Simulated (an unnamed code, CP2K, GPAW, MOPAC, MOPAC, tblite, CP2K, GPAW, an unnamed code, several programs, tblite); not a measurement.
# HgF2 from cheap methods to r2SCAN

Aim: run HgF2 through methods of unlike cost and see what each gets.

Method: no spin polarisation, static lattice; gaps from single points on the cell relaxed beforehand with r²SCAN, in MOPAC, tblite, CP2K, GPAW, the unnamed code (versions at each run).

## 1. The starting structure

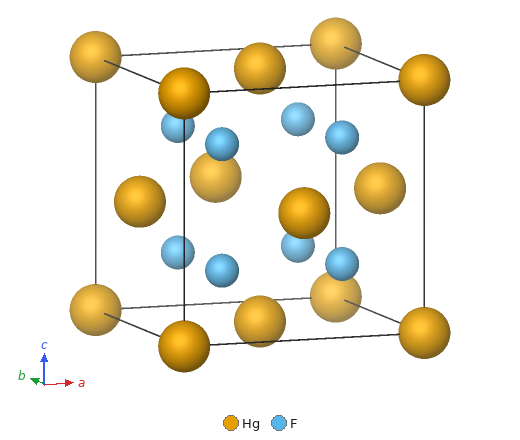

Start, viewed slightly off an axis; mercury amber, fluorine blue. Atoms on the faces are drawn again on the opposite ones. The cell drawn here is the conventional one.

Coordinates:

```cif
data_structure
_symmetry_space_group_name_H-M 'P 1'
_symmetry_Int_Tables_number 1
_cell_length_a 3.9221
_cell_length_b 3.9221
_cell_length_c 3.9221
_cell_angle_alpha 60.000
_cell_angle_beta 60.000
_cell_angle_gamma 60.000
_cell_volume 42.66
loop_
_atom_site_label
_atom_site_type_symbol
_atom_site_fract_x
_atom_site_fract_y
_atom_site_fract_z
_atom_site_occupancy
Hg1 Hg 0.00000 0.00000 0.00000 1
F1 F 0.25000 0.25000 0.25000 1
F2 F 0.75000 0.75000 0.75000 1
```

The structure type (fluorite) is imposed and need not be the compound's stable one.

## 2. PM6 (semi-empirical, MOPAC 23.2.5)

The gap of PM6 and PM7 is a difference of Hartree-Fock-like orbital energies, with no screening; it often comes out too large, and it hangs on the parameters.

The input, run.mop:

```
PM6 1SCF GRADIENTS AUX(PRECISION=6) THREADS=1
crystal as a cluster of 2x2x2 conventional cells

Hg 5.546689 1 0.000000 1 0.000000 1
F 6.933362 1 1.386672 1 1.386672 1
F 9.706706 1 4.160017 1 4.160017 1
Hg 8.320034 1 2.773345 1 0.000000 1
F 9.706706 1 4.160017 1 1.386672 1
F 1.386672 1 6.933362 1 4.160017 1
Hg 8.320034 1 0.000000 1 2.773345 1
F 9.706706 1 1.386672 1 4.160017 1
F 1.386672 1 4.160017 1 6.933362 1
Hg 0.000000 1 0.000000 1 0.000000 1
F 1.386672 1 1.386672 1 1.386672 1
F 4.160017 1 4.160017 1 4.160017 1
Hg 2.773345 1 2.773345 1 0.000000 1
F 4.160017 1 4.160017 1 1.386672 1
F 6.933362 1 6.933362 1 4.160017 1
Hg 5.546689 1 5.546689 1 0.000000 1
F 6.933362 1 6.933362 1 1.386672 1
F 9.706706 1 9.706706 1 4.160017 1
Hg 8.320034 1 8.320034 1 0.000000 1
F 9.706706 1 9.706706 1 1.386672 1
F 1.386672 1 1.386672 1 4.160017 1
Hg 2.773345 1 0.000000 1 2.773345 1
F 4.160017 1 1.386672 1 4.160017 1
F 6.933362 1 4.160017 1 6.933362 1
Hg 5.546689 1 2.773345 1 2.773345 1
F 6.933362 1 4.160017 1 4.160017 1
F 9.706706 1 6.933362 1 6.933362 1
Hg 8.320034 1 5.546689 1 2.773345 1
F 9.706706 1 6.933362 1 4.160017 1
F 1.386672 1 9.706706 1 6.933362 1
Hg 5.546689 1 0.000000 1 5.546689 1
F 6.933362 1 1.386672 1 6.933362 1
F 9.706706 1 4.160017 1 9.706706 1
Hg 8.320034 1 2.773345 1 5.546689 1
F 9.706706 1 4.160017 1 6.933362 1
F 1.386672 1 6.933362 1 9.706706 1
Hg 8.320034 1 0.000000 1 8.320034 1
F 9.706706 1 1.386672 1 9.706706 1
F 1.386672 1 4.160017 1 1.386672 1
Hg 0.000000 1 5.546689 1 0.000000 1
F 1.386672 1 6.933362 1 1.386672 1
F 4.160017 1 9.706706 1 4.160017 1
Hg 2.773345 1 8.320034 1 0.000000 1
F 4.160017 1 9.706706 1 1.386672 1
F 6.933362 1 1.386672 1 4.160017 1
Hg 0.000000 1 2.773345 1 2.773345 1
F 1.386672 1 4.160017 1 4.160017 1
F 4.160017 1 6.933362 1 6.933362 1
Hg 2.773345 1 5.546689 1 2.773345 1
F 4.160017 1 6.933362 1 4.160017 1
F 6.933362 1 9.706706 1 6.933362 1
Hg 5.546689 1 8.320034 1 2.773345 1
F 6.933362 1 9.706706 1 4.160017 1
F 9.706706 1 1.386672 1 6.933362 1
Hg 0.000000 1 0.000000 1 5.546689 1
F 1.386672 1 1.386672 1 6.933362 1
F 4.160017 1 4.160017 1 9.706706 1
Hg 2.773345 1 2.773345 1 5.546689 1
F 4.160017 1 4.160017 1 6.933362 1
F 6.933362 1 6.933362 1 9.706706 1
Hg 5.546689 1 5.546689 1 5.546689 1
F 6.933362 1 6.933362 1 6.933362 1
F 9.706706 1 9.706706 1 9.706706 1
Hg 8.320034 1 8.320034 1 5.546689 1
F 9.706706 1 9.706706 1 6.933362 1
F 1.386672 1 1.386672 1 9.706706 1
Hg 2.773345 1 0.000000 1 8.320034 1
F 4.160017 1 1.386672 1 9.706706 1
F 6.933362 1 4.160017 1 1.386672 1
Hg 5.546689 1 2.773345 1 8.320034 1
F 6.933362 1 4.160017 1 9.706706 1
F 9.706706 1 6.933362 1 1.386672 1
Hg 8.320034 1 5.546689 1 8.320034 1
F 9.706706 1 6.933362 1 9.706706 1
F 1.386672 1 9.706706 1 1.386672 1
Hg 0.000000 1 8.320034 1 2.773345 1
F 1.386672 1 9.706706 1 4.160017 1
F 4.160017 1 1.386672 1 6.933362 1
Hg 0.000000 1 5.546689 1 5.546689 1
F 1.386672 1 6.933362 1 6.933362 1
F 4.160017 1 9.706706 1 9.706706 1
Hg 2.773345 1 8.320034 1 5.546689 1
F 4.160017 1 9.706706 1 6.933362 1
F 6.933362 1 1.386672 1 9.706706 1
Hg 0.000000 1 2.773345 1 8.320034 1
F 1.386672 1 4.160017 1 9.706706 1
F 4.160017 1 6.933362 1 1.386672 1
Hg 2.773345 1 5.546689 1 8.320034 1
F 4.160017 1 6.933362 1 9.706706 1
F 6.933362 1 9.706706 1 1.386672 1
Hg 5.546689 1 8.320034 1 8.320034 1
F 6.933362 1 9.706706 1 9.706706 1
F 9.706706 1 1.386672 1 1.386672 1
Hg 0.000000 1 8.320034 1 8.320034 1
F 1.386672 1 9.706706 1 9.706706 1
F 4.160017 1 1.386672 1 1.386672 1
Tv 11.093379 1 0.000000 1 0.000000 1
Tv 0.000000 1 11.093379 1 0.000000 1
Tv 0.000000 1 0.000000 1 11.093379 1
```

Launch:

```console
$ mopac run.mop
```

Output, cut to the lines that bear on the results:

```text
[...]
           Empirical Formula: Hg32 F64  =    96 atoms
[...]
     SCF FIELD WAS ACHIEVED
[...]
                                                       MOPAC v23.2.5 Linux
          FINAL HEAT OF FORMATION =      -5299.90713 KCAL/MOL =  -22174.81145 KJ/MOL
          H.o.F. per unit cell    =       -165.62210 KCAL, for 32 unit cells, unit cell = Hg1 F2
          GRADIENT NORM           =         60.47137          =       6.17183 PER ATOM
          IONIZATION POTENTIAL    =         10.563526 EV
          HOMO LUMO ENERGIES (EV) =        -10.564 -3.262
          NO. OF FILLED LEVELS    =        256
          MOLECULAR WEIGHT        =       7634.7776         POINT GROUP:  C3v
          VOLUME OF UNIT CELL     =       1365.185 CUBIC ANGSTROMS
          DENSITY                 =          9.287 GRAMS/CC
                              A   =         11.093 ANGSTROMS
                              B   =         11.093 ANGSTROMS
                              C   =         11.093 ANGSTROMS
[...]
                             CARTESIAN COORDINATES
   1   Hg        5.546689000     0.000000000     0.000000000
   2    F        6.933362000     1.386672000     1.386672000
   3    F        9.706706000     4.160017000     4.160017000
   4   Hg        8.320034000     2.773345000     0.000000000
   5    F        9.706706000     4.160017000     1.386672000
   6    F        1.386672000     6.933362000     4.160017000
   7   Hg        8.320034000     0.000000000     2.773345000
   8    F        9.706706000     1.386672000     4.160017000
   9    F        1.386672000     4.160017000     6.933362000
  10   Hg        0.000000000     0.000000000     0.000000000
  11    F        1.386672000     1.386672000     1.386672000
  12    F        4.160017000     4.160017000     4.160017000
  13   Hg        2.773345000     2.773345000     0.000000000
[...]
              NET ATOMIC CHARGES AND DIPOLE CONTRIBUTIONS
  ATOM NO.   TYPE          CHARGE      No. of ELECS.   s-Pop       p-Pop
    1         Hg           0.894420        1.1056     0.35526     0.75032
    2          F          -0.447215        7.4472     1.90001     5.54720
    3          F          -0.447175        7.4472     1.90003     5.54715
    4         Hg           0.894420        1.1056     0.35526     0.75032
    5          F          -0.447215        7.4472     1.90001     5.54721
    6          F          -0.447175        7.4472     1.90003     5.54715
    7         Hg           0.894420        1.1056     0.35526     0.75032
    8          F          -0.447215        7.4472     1.90001     5.54721
    9          F          -0.447175        7.4472     1.90003     5.54715
   10         Hg           0.894409        1.1056     0.35526     0.75033
   11          F          -0.447219        7.4472     1.90001     5.54721
   12          F          -0.447097        7.4471     1.90005     5.54704
[...]
 * JOB ENDED NORMALLY *
[...]
```

Gap 7.30 eV. The 96 atoms of the cluster fold only a few k-points onto the zone centre, so gap and energy may not be converged in the cluster's size.

## 3. GFN1-xTB (tight binding, tblite 0.8.0)

The input, run.py:

```python
import json
from ase import Atoms
from ase.build import make_supercell
from ase.units import Bohr, GPa, Hartree
from tblite.interface import Calculator

atoms = Atoms(['Hg', 'F', 'F'],
              cell=[[0.0, 2.77334468, 2.77334468], [2.77334468, 0.0, 2.77334468], [2.77334468, 2.77334468, 0.0]],
              scaled_positions=[[0.0, 0.0, 0.0], [0.25, 0.25, 0.25], [0.75, 0.75, 0.75]],
              pbc=True)
cluster = make_supercell(atoms, [[-2, 2, 2], [2, -2, 2], [2, 2, -2]])
calc = Calculator('GFN1-xTB', cluster.numbers, cluster.positions / Bohr, lattice=cluster.cell[:] / Bohr, periodic=cluster.pbc)
calc.set('temperature', 0.02 / Hartree)
calc.set('max-iter', 150)
res = calc.singlepoint()
levels = res.get('orbital-energies') * Hartree
nv = round(res.get('orbital-occupations').sum() / 2)
cells = len(cluster) // len(atoms)
out = {'energy_per_cell': res.get('energy') * Hartree / cells, 'homo': levels[nv - 1], 'lumo': levels[nv],
       'stress': (-res.get('virial') * Hartree / cluster.get_volume() / GPa).tolist(), 'charges': res.get('charges')[:len(atoms)].tolist(), 'electrons': 2 * nv / cells}
json.dump(out, open('results.json', 'w'))
for key, value in out.items():
    print(key, value)
```

Launch:

```console
$ python run.py
```

Output:

```text
------------------------------------------------------------
  cycle        total energy    energy error   density error
------------------------------------------------------------
      1     -356.3867756820  -3.5600559E+02   8.3036574E-01
      2     -358.9720170535  -2.5852414E+00   3.7326361E-01
      3     -359.0415251176  -6.9508064E-02   9.7509894E-02
      4     -359.0479899635  -6.4648459E-03   5.7657894E-03
      5     -359.0479771204   1.2843091E-05   1.7880086E-03
      6     -359.0480114261  -3.4305676E-05   7.6711894E-05
      7     -359.0480115363  -1.1020421E-07   9.9816068E-07
------------------------------------------------------------

energy_per_cell -305.31856384985554
homo -12.932313153276539
lumo -12.060719874439151
stress [[-12.763756275444367, 5.8196086334313105e-06, 5.819608626141754e-06], [5.819608633213595e-06, -12.76375627544426, 5.819608644741503e-06], [5.819608626285529e-06, 5.819608644919784e-06, -12.763756275444242]]
charges [0.8054039916122844, -0.4027113005975267, -0.40271767193480956]
electrons 16.0
```

Gap 0.87 eV; pressure -12.8 GPa. The 96 atoms of the cluster fold only a few k-points onto the zone centre, so gap and energy may not be converged in the cluster's size.

Further single points at scaled volumes (the reference cell, shape and fractional coordinates held; logs not shown):

```
volume (Å³/atom)  energy (meV/atom, from the lowest)
           12.51                                 0.0
           13.37                                57.2
           14.22                               122.1
           15.07                               192.5
           15.93                               266.6
```

The lowest point lies at the end of the range, so no fit is made.

## 4. PBE/DZVP (small basis, CP2K 2026.2)

A small atomic basis brings errors of its own in gap and pressure, and the grid adds noise to the pressure.

The input, run.inp:

```
&GLOBAL
 PROJECT run
 RUN_TYPE ENERGY_FORCE
 PRINT_LEVEL LOW
&END GLOBAL
&FORCE_EVAL
 METHOD QS
 STRESS_TENSOR ANALYTICAL
 &DFT
  BASIS_SET_FILE_NAME BASIS_MOLOPT
  POTENTIAL_FILE_NAME GTH_POTENTIALS
  &QS
   EXTRAPOLATION USE_GUESS
  &END QS
  &MGRID
   CUTOFF 700
   REL_CUTOFF 50
  &END MGRID
  &XC
   &XC_FUNCTIONAL PBE
   &END XC_FUNCTIONAL
  &END XC
  &KPOINTS
   SCHEME MONKHORST-PACK 5 5 5
   SYMMETRY F
   FULL_GRID F
  &END KPOINTS
  &SCF
   ADDED_MOS 9
   EPS_SCF 1e-6
   MAX_SCF 80
   &DIAGONALIZATION
   &END DIAGONALIZATION
   &MIXING
    METHOD BROYDEN_MIXING
    ALPHA 0.3
   &END MIXING
   &SMEAR
    METHOD FERMI_DIRAC
    ELECTRONIC_TEMPERATURE [K] 232
   &END SMEAR
   &PRINT
    &ITERATION_INFO
    &END ITERATION_INFO
   &END PRINT
  &END SCF
  &PRINT
   &BAND_STRUCTURE
    FILE_NAME bands.bs
    ADDED_MOS 6
    &KPOINT_SET
     UNITS B_VECTOR
     SPECIAL_POINT 0.00000000 0.00000000 0.00000000
     NPOINTS 0
    &END KPOINT_SET
    &KPOINT_SET
     UNITS B_VECTOR
     SPECIAL_POINT 0.50000000 0.00000000 0.50000000
     NPOINTS 0
    &END KPOINT_SET
    &KPOINT_SET
     UNITS B_VECTOR
     SPECIAL_POINT 0.62500000 0.25000000 0.62500000
     NPOINTS 0
    &END KPOINT_SET
    &KPOINT_SET
     UNITS B_VECTOR
     SPECIAL_POINT 0.37500000 0.37500000 0.75000000
     NPOINTS 0
    &END KPOINT_SET
    &KPOINT_SET
     UNITS B_VECTOR
     SPECIAL_POINT 0.50000000 0.50000000 0.50000000
     NPOINTS 0
    &END KPOINT_SET
    &KPOINT_SET
     UNITS B_VECTOR
     SPECIAL_POINT 0.50000000 0.25000000 0.75000000
     NPOINTS 0
    &END KPOINT_SET
    &KPOINT_SET
     UNITS B_VECTOR
     SPECIAL_POINT 0.25000000 0.00000000 0.00000000
     NPOINTS 0
    &END KPOINT_SET
    &KPOINT_SET
     UNITS B_VECTOR
     SPECIAL_POINT 0.00000000 0.25000000 0.00000000
     NPOINTS 0
    &END KPOINT_SET
    &KPOINT_SET
     UNITS B_VECTOR
     SPECIAL_POINT 0.00000000 0.00000000 0.25000000
     NPOINTS 0
    &END KPOINT_SET
    &KPOINT_SET
     UNITS B_VECTOR
     SPECIAL_POINT 0.25000000 0.25000000 0.00000000
     NPOINTS 0
    &END KPOINT_SET
    &KPOINT_SET
     UNITS B_VECTOR
     SPECIAL_POINT 0.25000000 0.00000000 0.25000000
     NPOINTS 0
    &END KPOINT_SET
    &KPOINT_SET
     UNITS B_VECTOR
     SPECIAL_POINT 0.00000000 0.25000000 0.25000000
     NPOINTS 0
    &END KPOINT_SET
    &KPOINT_SET
     UNITS B_VECTOR
     SPECIAL_POINT 0.25000000 0.25000000 0.25000000
     NPOINTS 0
    &END KPOINT_SET
   &END BAND_STRUCTURE
  &END PRINT
 &END DFT
 &SUBSYS
  &CELL
   A 3.92210166 0.00000000 0.00000000
   B 1.96105083 3.39663967 0.00000000
   C 1.96105083 1.13221322 3.20238260
  &END CELL
  &COORD
   SCALED
   Hg 0.00000000 -0.00000000 -0.00000000
   F 0.25000000 0.25000000 0.25000000
   F 0.75000000 0.75000000 0.75000000
  &END COORD
  &KIND Hg
   BASIS_SET DZVP-MOLOPT-SR-GTH
   POTENTIAL GTH-PBE
  &END KIND
  &KIND F
   BASIS_SET DZVP-MOLOPT-SR-GTH
   POTENTIAL GTH-PBE
  &END KIND
 &END SUBSYS
 &PRINT
  &STRESS_TENSOR
  &END STRESS_TENSOR
  &FORCES
  &END FORCES
 &END PRINT
&END FORCE_EVAL
```

Launch:

```console
$ cp2k.psmp -i run.inp
```

Output, cut to the lines that bear on the results:

```text
[...]
 CP2K| version string:                                       CP2K version 2026.2
[...]
                             - Atoms:                                          3
[...]
                             - Spherical basis functions:                     51
[...]
 Number of electrons:                                                         26
[...]
     1 NoMix/Diag. 0.30E+00     1.80737870       -89.6371174975 -8.96E+01
[...]
    11 Broy./Diag. 0.30E+00     0.00000047       -89.6005184711 -7.44E-06
  *** SCF run converged in    11 steps ***
[...]
  Overlap energy of the core charge distribution:               0.00000000001376
  Self energy of the core charge distribution:               -199.89091810338965
  Core Hamiltonian energy:                                     58.56330362296956
  Hartree energy:                                              67.05010015622427
  Exchange-correlation energy:                                -15.32300414690619
  Electronic entropic energy:                                  -0.00000000000051
  Fermi energy:                                                 0.10856840873253
  Total energy:                                               -89.60051847108876
  Total energy (extrapolated to T->0):                        -89.60051847108851
[...]
 ENERGY| Total FORCE_EVAL ( QS ) energy [hartree]            -89.600523667673485
 FORCES| Atomic forces [hartree/bohr]
 FORCES|   Atom     x               y               z               |f|
 FORCES|      1 -4.58949968E-14 -3.17523043E-10 -9.78730528E-12   3.17673852E-10
 FORCES|      2  6.20247753E-07  3.59161808E-07  2.53350517E-07   7.60191400E-07
 FORCES|      3 -6.20247671E-07 -3.58844109E-07 -2.53342069E-07   7.60038468E-07
 FORCES| Sum     3.57535711E-14  1.76158602E-13 -1.33930179E-12
 FORCES| Total atomic force                                       1.35131028E-12
 STRESS| Analytical stress tensor [bar]
 STRESS|                        x                   y                   z
 STRESS|      x        6.59093127119E+04   4.81123978691E+01   3.40206038269E+01
 STRESS|      y        4.81123978691E+01   6.58537446063E+04   1.96540284303E+01
 STRESS|      z        3.40206038269E+01   1.96540284303E+01   6.58398524069E+04
 STRESS| 1/3 Trace                                             6.58676365751E+04
 STRESS| Determinant                                           2.85769398432E+14
[...]
```

Gap 0.87 eV; pressure 6.6 GPa.

Further single points at scaled volumes (the reference cell, shape and fractional coordinates held; logs not shown):

```
volume (Å³/atom)  energy (meV/atom, from the lowest)
           12.51                               183.1
           13.37                                74.4
           14.22                                18.2
           15.07                                 0.0
           15.93                                10.2
```

A third-order Birch-Murnaghan fit gives V₀ = 15.15 Å³ an atom and B₀ = 91 GPa, with shape and fractional coordinates held. In a layered crystal such scaling stretches the stiff bonds within the layers too, so it hides the weak binding between them.

## 5. coarse PBE (low cutoff and mesh, the unnamed code)

The input, input.yaml:

```yaml
crystal:
  lattice:
    - [0.0, 2.77334468, 2.77334468]
    - [2.77334468, 0.0, 2.77334468]
    - [2.77334468, 2.77334468, 0.0]
  atoms:
    - { symbol: Hg, position: [0.0, 0.0, 0.0] }
    - { symbol: F, position: [0.25, 0.25, 0.25] }
    - { symbol: F, position: [0.75, 0.75, 0.75] }
kpoints:
  mp_grid: { grid: [4, 4, 4] }
  band_path:
    path:
      - [0.0, 0.0, 0.0]
      - [0.5, 0.0, 0.5]
      - [0.625, 0.25, 0.625]
      - [0.375, 0.375, 0.75]
      - [0.5, 0.5, 0.5]
      - [0.5, 0.25, 0.75]
    npoints: 1
hamiltonian:
  xc: pbe
scf:
  occupations: { method: fermi_dirac, width: 0.02 }
  n_extra_bands: 4
output:
  forces: true
  stress: true
  eigenvalues: true
basis:
  ecutwfc: 260
```

Launch:

```console
$ dft run input.yaml --threads 2 --pin off --max-ram 2764MiB --backend cpu --events-out ev --progress --plain --runs-dir out
```

Output, cut to the lines that bear on the results:

```text
Warning: basis.ecutwfc = 260 eV is below the records' recommended 420 eV, and the density's cutoff is lower with it unless basis.ecutrho_ratio is high enough to keep the records' density cutoff: compare with a run at a higher cutoff
Warning: RAYON_NUM_THREADS=2 ignored (pool sized by the plan → 2); use --threads N
scf.n_extra_bands = 4 over 17 filled bands (N_el = 34.0): the run solves 21 bands
[...]
Pseudopotentials: kind: paw
Pseudopotential: Hg, paw, valence charge 20, recommended cutoff 420 eV (normal), Hg.paw
Pseudopotential: F, paw, valence charge 7, recommended cutoff 420 eV (normal), F.paw
Functional definition: PBE
[...]
Crystal: 3 atoms, lattice volume = 42.662 Å³
Basis set: ecut = 260 eV, 411 PW (Γ), exchange–correlation on 48×48×48 points (8 copies of the dense FFT grid, shifted against one another)
Bands: 21, of which v1, the nominal top of the filled ones, is band 17 counted from 1 (16 counted from 0)
Symmetry: 48 space group operations
[...]
SCF iter   1: F=—  HF=-15423.562424 eV  |F-HF|=—  |Δ(HF+E_count)|=         —  Δρ=6.88e-2  dr2=5.65e-1  ethr=1.77e-3  ⟨swp⟩=5.0  Hψ=670  notcnv=0
[...]
SCF iter   7: F=-15423.388900 eV  HF=-15423.388900 eV  |F-HF|=3.20e-9  |Δ(HF+E_count)|=   1.00e-7  Δρ=3.10e-6  dr2=1.02e-9  ethr=2.94e-10  ⟨swp⟩=5.0  Hψ=678  notcnv=0
[...]
NSCF: frozen V_eff on 6 k-points
SCF converged after 7 iterations
Free energy (F): -15423.388900 eV
[...]
E sigma→0 (E₀):  -15423.388900 eV
Fermi energy:    7.309545 eV
[...]
--- Forces (eV/Å), atoms counted from 1 ---
  atom   1  Hg    -0.00000000     0.00000000     0.00000000
  atom   2  F      0.00000000    -0.00000000     0.00000000
  atom   3  F      0.00000000     0.00000000    -0.00000000
[...]
--- Stress (GPa, compression-positive) ---
        5.324853       0.000000      -0.000000
        0.000000       5.324853       0.000000
       -0.000000      -0.000000       5.324853
  P = ⅓ Tr σ = 5.3249 GPa (53.249 kbar)
--- Band table (eV; the first three rows and the last of 8) ---
  k-point 0: bands = ["-104.8435", "-53.2290", "-53.2290", "-53.2290", "-14.5412", "-13.6829", "1.6737", "1.6737", "1.6737", "3.4916", "3.4916", "5.4164", "5.4164", "5.4164", "6.8011", "6.8011", "6.8011", "7.7612", "18.8407", "18.8407", "18.8407"]
[...]
```

It took 0.5 s on 2 threads of Arm Neoverse V1, shared host; peak memory 0.25 GiB.

Gap 0.96 eV; pressure 5.3 GPa.

Further single points at scaled volumes (the reference cell, shape and fractional coordinates held; logs not shown):

```
volume (Å³/atom)  energy (meV/atom, from the lowest)
           13.08                                61.4
           13.65                                 0.0
           14.22                                60.0
           14.79                                46.1
           15.36                                69.0
           15.93                                25.6
```

No fit is made from these points.

(Continued in part 2 of 2.)
